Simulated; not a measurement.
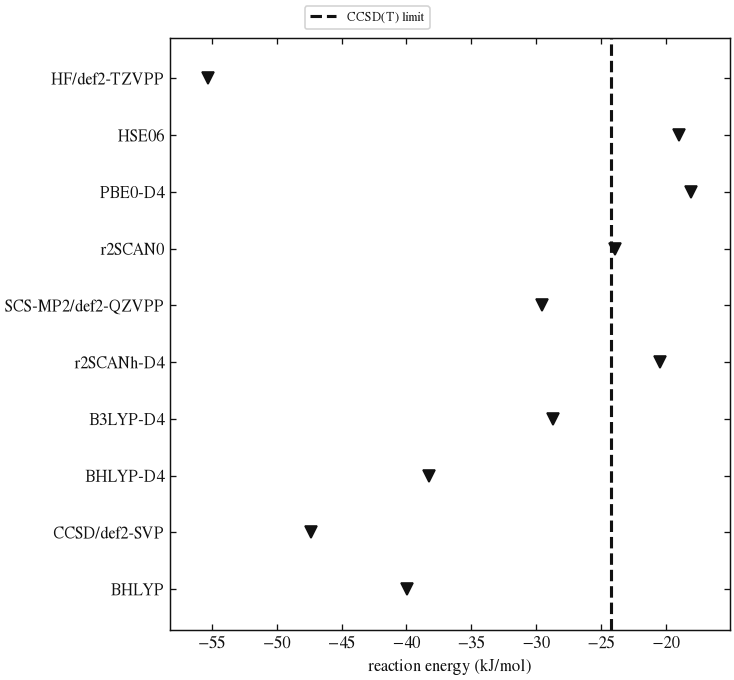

Electronic reaction energy of CH₅BOS (BSCO) + AlH₂O₂F ([OH][Al]([OH])[F]) → AlBH₃O₂F (B[O][Al]([OH])[F]) + CH₄OS (OCS) (SMILES in brackets) at several levels (functionals in def2-TZVPP unless a basis is named), isolated molecules at PBE0-D4 triple-zeta geometries, minima by their frequencies, no zero-point or thermal terms. The line is frozen-core CCSD(T) at the basis limit (MP2 extrapolated from triple and quadruple zeta, plus CCSD(T) less MP2 in a smaller set). No dispersion term is added to HSE06, r2SCAN0 and BHLYP. The distance of SCS-MP2/def2-QZVPP and CCSD/def2-SVP to the limit includes basis error.

> What do zero-point energy and temperature add?

Zero-point change −6.6 kJ/mol; at 298.15 K and 1 bar the CCSD(T) limit plus thermal terms gives an enthalpy of reaction of −28.8 and a free energy of −35.7 kJ/mol (harmonic PBE0-D4 modes, ideal gas).

> Which level comes closest to the line (CCSD(T) limit), and which misses most?

Closest r2SCAN0 (−23.9 kJ/mol), against −24.3 kJ/mol; farthest HF/def2-TZVPP (−55.3 kJ/mol).

Caveats: one conformer of each flexible molecule.
